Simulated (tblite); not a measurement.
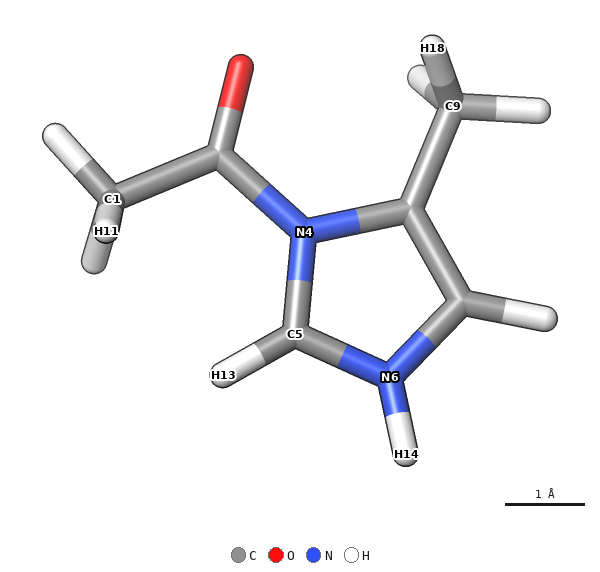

**Figure 1.** The structure as given in the input (stick view, seen at a tilt; atoms are numbered from 1 in the order of the input). Bond lengths as drawn: C–C 1.37 to 1.49 Å, C–H 1.07 to 1.09 Å, C–N 1.32 to 1.47 Å, C–O 1.18 Å and H–N 1.01 Å.

Molecular dynamics of C₆H₉N₂O (charge +1)

The run: molecular dynamics of C₆H₉N₂O, charge +1. Method and program: GFN2-xTB Langevin dynamics, gas phase (tblite 0.8.0).

It belongs to a series of runs on one base structure; here: constitutional isomer.

## The input
```
{"job": {"kind": "md", "xc": "GFN2-xTB", "basis": "xTB", "temperature": 300, "steps": 2000, "every": 50}, "charge": 1, "multiplicity": 1}
C      2.586975    -0.394162    -0.177603
C      1.214045    -0.896319     0.084987
O      0.891193    -1.998550     0.374565
N      0.167187     0.123822    -0.042070
C      0.337272     1.416360    -0.358574
N     -0.844692     2.008362    -0.380185
C     -1.807818     1.093380    -0.072814
C     -1.188471    -0.105730     0.146128
C     -1.786224    -1.401228     0.509729
H      3.280725    -1.223813    -0.059689
H      2.859747     0.390005     0.526396
H      2.674076    -0.007351    -1.191337
H      1.273899     1.897317    -0.561726
H     -1.014520     2.984312    -0.589700
H     -2.849063     1.339134    -0.030509
H     -2.862714    -1.293553     0.600810
H     -1.561714    -2.157842    -0.241285
H     -1.378663    -1.767827     1.451222
```

The first line tells a small driver script what to run in tblite; the rest is the geometry in Å.

Launch command:
```bash
OMP_NUM_THREADS=1 python <driver script> task.json out
```

## What the program printed
```
t/fs     T/K      E/eV
    0.0   254.5   -733.41067
   25.0   231.3   -733.08676
   50.0   230.3   -732.98546
   75.0   233.8   -733.04221
  100.0   200.1   -732.79920
  125.0   215.6   -732.91259
  150.0   178.6   -732.86458
  175.0   239.6   -732.79253
  200.0   257.3   -732.79130
  225.0   196.9   -732.67358
  250.0   244.3   -732.57761
  275.0   222.9   -732.62520
  300.0   244.3   -732.59872
  325.0   300.4   -732.71825
  350.0   248.8   -732.54489
  375.0   358.8   -732.76960
  400.0   302.7   -732.69018
  425.0   281.1   -732.59952
  450.0   350.7   -732.88863
  475.0   297.8   -732.73849
  500.0   319.4   -732.85797
  525.0   211.3   -732.65023
  550.0   227.8   -732.74759
  575.0   309.2   -732.80252
  600.0   245.6   -732.56860
  625.0   345.2   -732.70741
  650.0   395.0   -732.62883
  675.0   510.6   -732.77408
  700.0   326.3   -732.29942
  725.0   370.4   -732.53024
  750.0   384.1   -732.52480
  775.0   400.5   -732.60915
  800.0   328.8   -732.46064
  825.0   442.6   -732.62583
  850.0   366.0   -732.45972
  875.0   400.2   -732.36048
  900.0   426.8   -732.75842
  925.0   332.6   -732.53406
  950.0   449.2   -732.67347
  975.0   315.8   -732.43091
 1000.0   471.7   -732.73850
```

## Trajectory as extended XYZ (Å, eV, eV/Å), 6 of the 41 frames kept, from step=0 to step=40
```
18
Properties=species:S:1:pos:R:3:forces:R:3 step=0 time_fs=0.0 energy=-733.41067 temperature=254.5
C     2.5870   -0.3942   -0.1776   -0.0042  -0.0011   0.0022
C     1.2140   -0.8963    0.0850   -0.0003   0.0077   0.0033
O     0.8912   -1.9986    0.3746    0.0044  -0.0075   0.0016
N     0.1672    0.1238   -0.0421    0.0047   0.0018   0.0018
C     0.3373    1.4164   -0.3586   -0.0011   0.0001  -0.0045
N    -0.8447    2.0084   -0.3802    0.0009   0.0008   0.0000
C    -1.8078    1.0934   -0.0728   -0.0005  -0.0018   0.0005
C    -1.1885   -0.1057    0.1461    0.0046   0.0003  -0.0020
C    -1.7862   -1.4012    0.5097   -0.0017   0.0022  -0.0027
H     3.2807   -1.2238   -0.0597    0.0031  -0.0009  -0.0031
H     2.8597    0.3900    0.5264   -0.0033   0.0024  -0.0013
H     2.6741   -0.0074   -1.1913    0.0056   0.0023  -0.0004
H     1.2739    1.8973   -0.5617   -0.0039  -0.0026  -0.0003
H    -1.0145    2.9843   -0.5897    0.0048  -0.0018  -0.0008
H    -2.8491    1.3391   -0.0305   -0.0032   0.0019   0.0065
H    -2.8627   -1.2936    0.6008   -0.0082   0.0010  -0.0002
H    -1.5617   -2.1578   -0.2413    0.0006  -0.0049  -0.0014
H    -1.3787   -1.7678    1.4512   -0.0022   0.0003   0.0009
18
Properties=species:S:1:pos:R:3:forces:R:3 step=8 time_fs=200.0 energy=-732.79130 temperature=257.3
C     2.4207   -0.4811    0.9704   -2.2609  -1.2704   0.5267
C     1.0791   -0.9672    0.4348   -0.5886  -0.4673   0.7086
O     0.6348   -2.0794    0.3872    0.7900   1.1520  -0.0767
N     0.1741    0.1443    0.0645    0.7084  -0.5574  -0.7626
C     0.6204    1.2350   -0.5917   -2.7331   0.5318   0.5782
N    -0.4849    1.9210   -0.9565    0.6650  -1.5935   0.1753
C    -1.6009    1.1668   -0.6957    0.5035   0.5835   0.4406
C    -1.2180    0.0437   -0.0224    1.4510   0.2264  -0.5953
C    -1.9812   -1.1166    0.4043    0.4292  -0.4946   1.0159
H     2.4299   -1.0613    1.9621    0.7582   0.9020  -1.3283
H     2.3304    0.6018    1.1434    0.7764  -0.6884  -0.1092
H     3.1087   -0.8783    0.2205    0.4869   0.4881   0.6805
H     1.5877    1.6268   -0.7102    0.7995  -0.0039  -0.0176
H    -0.4996    2.7711   -1.4667    0.0296   0.7722  -0.4317
H    -2.5600    1.5623   -0.9048   -0.5174  -0.0103  -0.1480
H    -2.9943   -0.8212    0.2524   -0.8328  -0.4839  -0.1034
H    -1.6736   -2.0705   -0.0512   -0.3138   0.5573  -0.3871
H    -1.8126   -1.3486    1.4700   -0.1511   0.3563  -0.1659
18
Properties=species:S:1:pos:R:3:forces:R:3 step=16 time_fs=400.0 energy=-732.69018 temperature=302.7
C     2.1665   -0.7186    1.3190   -0.8297  -1.5691  -0.0215
C     0.9406   -1.0740    0.4961    1.8074   0.7616   0.2056
O     0.6556   -2.1825    0.2297   -0.9234  -0.4941  -0.3047
N     0.2101    0.0540   -0.1075    0.1881   1.0149   0.2863
C     0.6622    1.2408   -0.5756    0.3462  -0.7863  -1.0659
N    -0.3358    1.9428   -1.0872   -1.0554  -1.0094   1.1226
C    -1.5149    1.3220   -0.7767    2.5307  -2.2238   1.0738
C    -1.1478    0.1122   -0.1537   -0.9672   1.4629  -0.6403
C    -2.0057   -0.8079    0.5936    2.1982  -0.6486   0.8891
H     2.1597   -1.4863    2.1359    0.1972   0.5708  -0.5360
H     2.1452    0.2458    1.7834    0.3074   0.4709  -0.2439
H     3.0324   -0.9895    0.6780   -0.3576   0.6427   0.5409
H     1.6441    1.4970   -0.8895    0.7167  -0.1753   0.3748
H    -0.2282    2.8218   -1.5272   -0.0042   0.9362  -0.4675
H    -2.4873    1.6306   -0.8561   -1.6119   0.9383  -0.5695
H    -2.9714   -0.4833    0.6368   -2.5495   0.8955  -0.1453
H    -1.9928   -1.8156    0.2064    0.2038  -0.3118   0.0387
H    -1.6270   -0.7783    1.6420   -0.1969  -0.4755  -0.5371
18
Properties=species:S:1:pos:R:3:forces:R:3 step=24 time_fs=600.0 energy=-732.56860 temperature=245.6
C     2.4594   -0.6254    0.6290   -0.9658  -0.8373   0.7800
C     1.0229   -1.0679    0.5011    0.5445   2.3811  -1.1563
O     0.4637   -2.0521    0.7612   -0.1122  -1.6989   0.6000
N     0.1732    0.0392   -0.0253    1.3336   1.4288  -1.3606
C     0.6389    1.0309   -0.8544    0.5065  -0.4811   0.4208
N    -0.3617    1.8178   -1.1453   -1.7858   0.5615  -1.0376
C    -1.5250    1.3264   -0.6259    0.5731  -0.1090   1.3807
C    -1.1761    0.2354    0.1264    0.0000  -1.1813  -0.8625
C    -2.0365   -0.8364    0.6315   -0.8261  -0.3452   0.0716
H     2.8906   -1.4881    1.1127    0.7016  -0.1937   0.1023
H     2.4699    0.1940    1.3395    0.0972   0.2328   0.0336
H     3.0403   -0.3533   -0.2401   -0.3468  -0.1251  -0.2390
H     1.6300    1.2382   -1.2597   -0.3814  -0.4624   0.5000
H    -0.5663    2.4734   -1.8979    1.0741   0.2649   0.1894
H    -2.4126    1.9010   -0.5194   -0.3777   0.0522  -0.4638
H    -2.9465   -0.2876    0.9516    0.1877  -0.9973  -0.0869
H    -2.2795   -1.6276   -0.2011    0.4478   1.4830   1.5832
H    -1.5295   -1.3322    1.4794   -0.6703   0.0269  -0.4550
18
Properties=species:S:1:pos:R:3:forces:R:3 step=32 time_fs=800.0 energy=-732.46064 temperature=328.8
C     2.3352   -0.7804    0.5345    0.9423  -1.5901   1.3583
C     0.9474   -1.1410    0.2982    0.5851   2.4269  -1.0031
O     0.4846   -2.1940    0.3897   -1.7545  -2.3776   0.1958
N     0.1307    0.0454   -0.1594    2.1417  -1.7867   0.3359
C     0.7104    1.1368   -0.7335   -2.1917  -1.6598   1.0953
N    -0.2952    1.9453   -0.8702   -1.7231   2.7733  -0.8209
C    -1.4689    1.4006   -0.4387   -1.2769   1.6699   0.3363
C    -1.2293    0.1866    0.0502    2.7515  -0.4874  -0.2581
C    -1.9787   -0.7152    0.8441   -1.1258  -1.9962   2.5349
H     2.5612   -1.1698    1.5498   -0.1636   0.3123  -0.0369
H     2.5143    0.2585    0.5561    0.6945   0.7007  -0.3219
H     3.0072   -1.4716   -0.0111   -0.2523   0.8971  -0.3583
H     1.7042    1.2963   -1.0103    0.8381   0.0599  -0.3248
H    -0.3117    2.9232   -1.1721    0.3427  -0.3728  -0.1893
H    -2.4273    1.8659   -0.2390    0.4513   0.4776  -0.7533
H    -1.4074   -1.1821    1.7270   -0.3709   0.5798  -1.4886
H    -2.7798   -0.1760    1.3518   -0.2178   0.0666  -0.2564
H    -2.4485   -1.5624    0.3215    0.3295   0.3067  -0.0447
18
Properties=species:S:1:pos:R:3:forces:R:3 step=40 time_fs=1000.0 energy=-732.73850 temperature=471.7
C     2.4583   -0.6731    0.7658   -2.5917   0.3565   0.9313
C     1.0322   -1.0251    0.2831    1.6823  -0.0880   0.2561
O     0.6415   -2.1308    0.0867   -0.2138   0.7201   0.1511
N     0.1920    0.1312    0.0042    0.8281  -0.8876   0.1050
C     0.5855    1.3293   -0.4459    0.7102   0.4013  -0.5495
N    -0.5304    2.0176   -0.6995    2.1246   1.4627  -1.2666
C    -1.5603    1.2266   -0.5047   -3.8768   1.3858   0.2656
C    -1.1682    0.0614    0.0124   -0.7518  -1.9967   0.6105
C    -2.0040   -1.0759    0.5322    0.1243  -0.2001  -0.0036
H     2.6770   -1.5095    1.4437    0.7128   0.4883  -0.5614
H     2.5076    0.3096    1.2610   -0.3174  -0.5297   0.3790
H     3.0337   -0.4877   -0.0919    1.1549  -0.7349  -1.0275
H     1.6186    1.5995   -0.7611   -1.1401  -0.1539   0.6581
H    -0.6198    2.9563   -1.1143    0.3341  -0.5314   0.3078
H    -2.5734    1.6356   -0.6248    0.5587  -0.4909   0.0533
H    -1.6372   -1.3657    1.5560   -0.3613   0.0017  -1.1832
H    -3.0648   -0.8006    0.5951    0.4385   0.3359   0.1708
H    -2.0338   -1.9377   -0.1765    0.5844   0.4610   0.7033
```

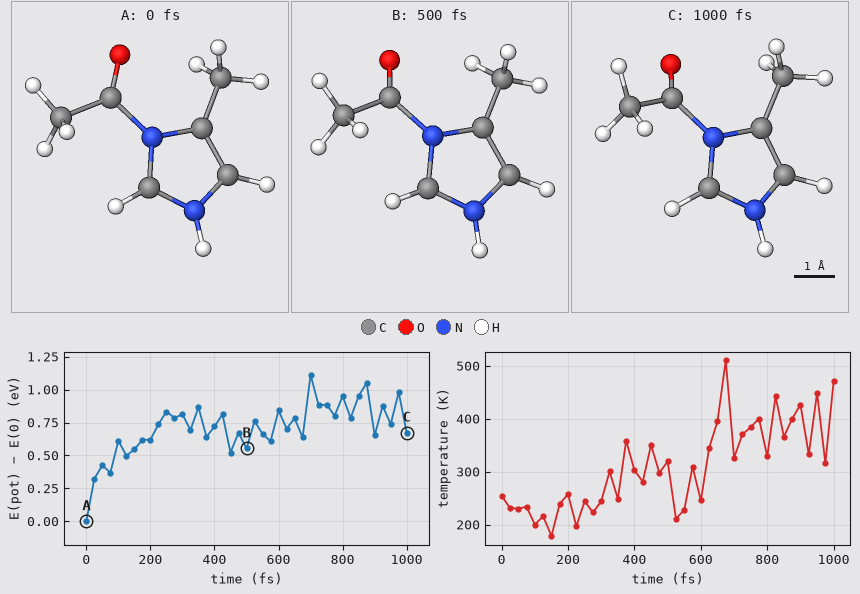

**Figure 2.** Frames of the molecular dynamics (ball-and-stick, seen at a tilt) above the curves, on which the letters mark them. The trajectory kept here has 41 frames over 1000 fs. The temperature starts at 254 K, ranges from 179 to 511 K and averages 361 K over the second half. The potential energy ends 0.672 eV above its first value. After an unweighted best fit of the last frame on the first, the root-mean-square displacement is 0.83 Å, and H16 has moved furthest (2.01 Å).

## Key numbers

- outcome: finished
- mean temperature over the second half: 361 K
- trajectory: 41 frames kept, 1000 fs
- hardware: 1 CPU thread, shared host
- wall time: 52 s
- peak memory: 0.19 GiB
